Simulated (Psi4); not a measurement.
# HSE06/cc-pVDZ run of C2H6S2 (dimethyl disulfide)

What is the vertical singlet–triplet gap of C2H6S2 (dimethyl disulfide) at HSE06/cc-pVDZ? 

Program for the calculation: Psi4 1.11.

### 1 The molecule

C2H6S2: 10 atoms, total charge 0, spin state singlet. SMILES: `CSSC`. The coordinates come from a PBE0-D4/def2-TZVP relaxation. This is one conformer, not always the lowest.

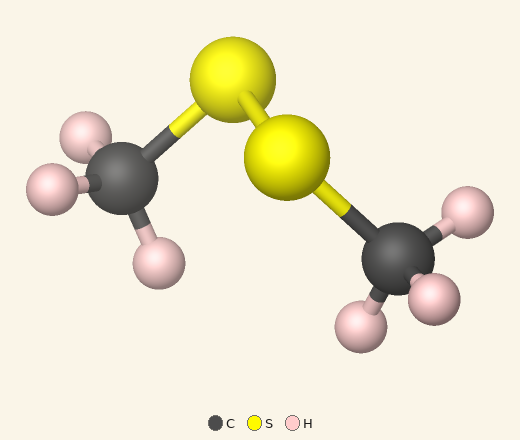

Viewed from a chosen angle; carbon dark grey, sulfur yellow, hydrogen pink.

### 2 The energy at HSE06/cc-pVDZ

Input file c2h6s2.xyz:

```xyz
10
C2H6S2
C     -1.051300     1.501800    -0.317200
S      0.740400     1.356700    -0.153900
S      0.967800    -0.119700     1.216900
C      0.915200    -1.624600     0.221900
H     -1.485400     0.595200    -0.738400
H     -1.506100     1.726500     0.646700
H     -1.228700     2.332500    -1.004300
H      1.095800    -2.452600     0.911400
H     -0.061400    -1.758100    -0.243200
H      1.696600    -1.608900    -0.536800
```

Input file calc.py:

```python
import psi4

psi4.set_memory(1600000000)
psi4.set_num_threads(1)
psi4.set_output_file('psi4.out', False)

with open('c2h6s2.xyz') as f:
    atoms = ''.join(f.readlines()[2:])
mol = psi4.geometry('0 1\n' + atoms + 'symmetry c1')

psi4.set_options({
    'reference': 'rks',
    'puream': True,
    'e_convergence': 1e-09,
    'd_convergence': 1e-08,
    'scf_type': 'pk',
    'dft_radial_points': 99,
    'dft_spherical_points': 590,
})

energy_value, wavefunction = psi4.energy("hse06/cc-pVDZ", return_wfn=True)
print(f'hse06/cc-pVDZ energy: {energy_value:.10f} Eh')
for k, v in sorted(psi4.core.scalar_variables().items()):
    print(f'{k:45s} {v:18.10f}')
```

Started as:

```
$ python calc.py
```

psi4.out:

```text
Psi4 1.11 release

   => Loading Basis Set <=

    Name: CC-PVDZ
    Role: ORBITAL
    Keyword: BASIS

         ---------------------------------------------------------
                                   SCF
                              RKS Reference
                        1 Threads,   1525 MiB Core
         ---------------------------------------------------------

  ==> Geometry <==

    Molecular point group: c1
    Full point group: C1

    Geometry (in Angstrom), charge = 0, multiplicity = 1:

       Center              X                  Y                   Z               Mass
    ------------   -----------------  -----------------  -----------------  -----------------
         C           -1.599018273612     1.109195427034    -0.656280680629    12.000000000000
         S            0.192681726388     0.964095427034    -0.492980680629    31.972071174400
         S            0.420081726388    -0.512304572966     0.877819319371    31.972071174400
         C            0.367481726388    -2.017204572966    -0.117180680629    12.000000000000
         H           -2.033118273612     0.202595427034    -1.077480680629     1.007825032230
         H           -2.053818273612     1.333895427034     0.307619319371     1.007825032230
         H           -1.776418273612     1.939895427034    -1.343380680629     1.007825032230
         H            0.548081726388    -2.845204572966     0.572319319371     1.007825032230
         H           -0.609118273612    -2.150704572966    -0.582280680629     1.007825032230
         H            1.148881726388    -2.001504572966    -0.875880680629     1.007825032230

  Running in c1 symmetry.

  Rotational constants: A =      0.27803  B =      0.09322  C =      0.08561 [cm^-1]
  Rotational constants: A =   8335.05343  B =   2794.75488  C =   2566.41725 [MHz]
  Nuclear repulsion =  223.208564869706038

  Charge       = 0
  Multiplicity = 1
  Electrons    = 50
  Nalpha       = 25
  Nbeta        = 25

  ==> Algorithm <==

  SCF Algorithm Type is PK.
  DIIS enabled.
  MOM disabled.
  Fractional occupation disabled.
  Guess Type is SAD.
  Energy threshold   = 1.00e-09
  Density threshold  = 1.00e-08
  Integral threshold = 1.00e-12

  ==> Primary Basis <==

  Basis Set: CC-PVDZ
    Blend: CC-PVDZ
    Number of shells: 46
    Number of basis functions: 94
    Number of Cartesian functions: 98
    Spherical Harmonics?: true
    Max angular momentum: 2

  ==> DFT Potential <==

   => LibXC <=

    Version 7.1.2

   => Composite Functional: HSE06 <=

    HSE06 Hyb-GGA Exchange-Correlation Functional

    Deriv               =              1
    GGA                 =           TRUE
    Meta                =          FALSE

    Exchange Hybrid     =           TRUE
    MP2 Hybrid          =          FALSE

   => Exchange Functionals <=

    1.0000   short-range part of the PBE (default w=0 gives PBEh) [omega = 0.1100]
    -0.2500   short-range part of the PBE (default w=0 gives PBEh) [omega = 0.1100]

   => Exact (HF) Exchange <=

    -0.2500            HF,LR [omega = 0.1100]
    0.2500               HF

   => Correlation Functionals <=

    1.0000   Perdew, Burke & Ernzerhof

   => LibXC Density Thresholds  <==

    XC_HYB_GGA_XC_HSE06:  1.00E-15

   => Molecular Quadrature <=

    Radial Scheme          =       TREUTLER
    Pruning Scheme         =           NONE
    Nuclear Scheme         =       TREUTLER

    Blocking Scheme        =         OCTREE
    BS radius alpha        =              1
    Pruning alpha          =              1
    Radial Points          =             99
    Spherical Points       =            590
    Total Points           =         546604
    Total Blocks           =           3868
    Max Points             =            256
    Max Functions          =             94
    Weights Tolerance      =       1.00E-15

  ==> Integral Setup <==

  Using in-core PK algorithm.
   Calculation information:
      Number of atoms:                  10
      Number of AO shells:              46
      Number of primitives:            174
      Number of atomic orbitals:        98
      Number of basis functions:        94

      Integral cutoff                 1.00e-12
      Number of threads:                 1

  Performing in-core PK
  Using 29911035 doubles for integral storage.
  We computed 557411 shell quartets total.
  Whereas there are 584821 unique shell quartets.

  Computing range-separated integrals for PK
  We computed 557411 wK shell quartets total.
  Whereas there are 584821 wK unique shell quartets.

  ==> DiskJK: Disk-Based J/K Matrices <==

    J tasked:                  Yes
    K tasked:                  Yes
    wK tasked:                 Yes
    Omega:               1.100E-01
    Memory [MiB]:              595
    Schwarz Cutoff:          1E-12

  Cached 33.4% of DFT collocation blocks in 0.413 [GiB].

  Minimum eigenvalue in the overlap matrix is 1.1501487220E-02.
  Reciprocal condition number of the overlap matrix is 2.3475219660E-03.
    Using symmetric orthogonalization.

  ==> Pre-Iterations <==

  SCF Guess: Superposition of Atomic Densities via on-the-fly atomic UHF (no occupation information).

   -------------------------
    Irrep   Nso     Nmo
   -------------------------
     A         94      94
   -------------------------
    Total      94      94
   -------------------------

  ==> Iterations <==

                        Total Energy        Delta E     RMS |[F,P]|

   @RKS iter SAD:  -875.50261139894258   -8.75503e+02   0.00000e+00
   @RKS iter   1:  -875.59329604502307   -9.06846e-02   7.75102e-03 ADIIS/DIIS
   @RKS iter   2:  -875.44235266260182    1.50943e-01   9.13182e-03 ADIIS/DIIS
   @RKS iter   3:  -875.87139760882872   -4.29045e-01   9.34376e-04 ADIIS/DIIS
   @RKS iter   4:  -875.87593566617829   -4.53806e-03   2.71013e-04 ADIIS/DIIS
   @RKS iter   5:  -875.87635946757098   -4.23801e-04   6.74556e-05 DIIS
   @RKS iter   6:  -875.87638323200451   -2.37644e-05   1.07495e-05 DIIS
   @RKS iter   7:  -875.87638381384056   -5.81836e-07   2.63176e-06 DIIS
   @RKS iter   8:  -875.87638385338414   -3.95436e-08   3.09308e-07 DIIS
   @RKS iter   9:  -875.87638385114917    2.23497e-09   5.46876e-08 DIIS
   @RKS iter  10:  -875.87638385118419   -3.50155e-11   2.15966e-08 DIIS
   @RKS iter  11:  -875.87638385118271    1.47793e-12   7.89751e-09 DIIS
  Energy and wave function converged.

  ==> Post-Iterations <==

   Electrons on quadrature grid:
      Ntotal   =   49.9999965696 ; deviation = -3.430e-06

    Orbital Energies [Eh]
    ---------------------

    Doubly Occupied:

       1A    -89.038427     2A    -89.038423     3A    -10.245130
       4A    -10.245128     5A     -8.000225     6A     -8.000181
       7A     -5.937041     8A     -5.936759     9A     -5.932388
      10A     -5.932323    11A     -5.925409    12A     -5.925405
      13A     -0.834168    14A     -0.762548    15A     -0.677917
      16A     -0.583152    17A     -0.449837    18A     -0.434231
      19A     -0.433358    20A     -0.417546    21A     -0.396054
      22A     -0.355987    23A     -0.314682    24A     -0.235078
      25A     -0.228815

    Virtual:

      26A     -0.009971    27A      0.038818    28A      0.045324
      29A      0.068642    30A      0.100724    31A      0.113029
      32A      0.122565    33A      0.128311    34A      0.154012
      35A      0.326619    36A      0.360635    37A      0.369735
      38A      0.374614    39A      0.393737    40A      0.424961
      41A      0.450440    42A      0.478129    43A      0.478152
      44A      0.494222    45A      0.512268    46A      0.558689
      47A      0.582532    48A      0.583988    49A      0.597086
      50A      0.605317    51A      0.635974    52A      0.645854
      53A      0.651278    54A      0.658136    55A      0.661926
      56A      0.694239    57A      0.700628    58A      0.737871
      59A      0.810332    60A      0.811903    61A      0.832088
      62A      0.970574    63A      0.999358    64A      1.054208
      65A      1.073322    66A      1.089434    67A      1.112085
      68A      1.152771    69A      1.230490    70A      1.299908
      71A      1.392881    72A      1.394139    73A      1.592443
      74A      1.608471    75A      1.623961    76A      1.631843
      77A      1.638125    78A      1.657469    79A      1.712466
      80A      1.721367    81A      1.723504    82A      1.750531
      83A      1.912724    84A      1.929024    85A      2.118073
      86A      2.119847    87A      2.130852    88A      2.137352
      89A      2.411081    90A      2.430707    91A      2.435827
      92A      2.447029    93A      2.450675    94A      2.456872

    Final Occupation by Irrep:
              A
    DOCC [    25 ]
    NA   [    25 ]
    NB   [    25 ]

  @RKS Final Energy:  -875.87638385118271

   => Energetics <=

    Nuclear Repulsion Energy =            223.2085648697060378
    One-Electron Energy =               -1650.3836310926731130
    Two-Electron Energy =                 600.5978930962094182
    DFT Exchange-Correlation Energy =     -49.2992107244252225
    Empirical Dispersion Energy =           0.0000000000000000
    VV10 Nonlocal Energy =                  0.0000000000000000
    Total Energy =                       -875.8763838511827089

Computation Completed

Properties will be evaluated at   0.000000,   0.000000,   0.000000 [a0]

Properties computed using the SCF density matrix

 Multipole Moments:

 ------------------------------------------------------------------------------------
     Multipole            Electronic (a.u.)      Nuclear  (a.u.)        Total (a.u.)
 ------------------------------------------------------------------------------------

 L = 1.  Multiply by 2.5417464519 to convert [e a0] to [Debye]
 Dipole X            :          3.8756377           -4.4607244           -0.5850867
 Dipole Y            :          2.8575213           -3.2889335           -0.4314122
 Dipole Z            :          2.4339314           -2.8013943           -0.3674629
 Magnitude           :                                                    0.8145378

 ------------------------------------------------------------------------------------

	total time  =         52 seconds =       0.87 minutes
```

The script printed:

```text
hse06/cc-pVDZ energy: -875.8763838512 Eh
CURRENT ENERGY                                   -875.8763838512
CURRENT REFERENCE ENERGY                         -875.8763838512
DD SOLVATION ENERGY                                 0.0000000000
DFT FUNCTIONAL TOTAL ENERGY                      -875.8763838512
DFT TOTAL ENERGY                                 -875.8763838512
DFT VV10 ENERGY                                     0.0000000000
DFT XC ENERGY                                     -49.2992107244
GRID ELECTRONS ALPHA                               24.9999982848
GRID ELECTRONS BETA                                24.9999982848
GRID ELECTRONS TOTAL                               49.9999965696
NUCLEAR REPULSION ENERGY                          223.2085648697
ONE-ELECTRON ENERGY                             -1650.3836310927
PCM POLARIZATION ENERGY                             0.0000000000
PE ENERGY                                           0.0000000000
SCF ITERATION ENERGY                             -875.8763838512
SCF ITERATIONS                                     11.0000000000
SCF TOTAL ENERGY                                 -875.8763838512
TWO-ELECTRON ENERGY                               600.5978930962
XC GRID RADIAL POINTS                              99.0000000000
XC GRID SPHERICAL POINTS                          590.0000000000
XC GRID TOTAL POINTS                           546604.0000000000
```

Wall time 53 s (1 thread of Intel Xeon Platinum 8488C (Sapphire Rapids), shared host); peak memory 0.99 GiB.

(Part 1 of 2 ends here.)
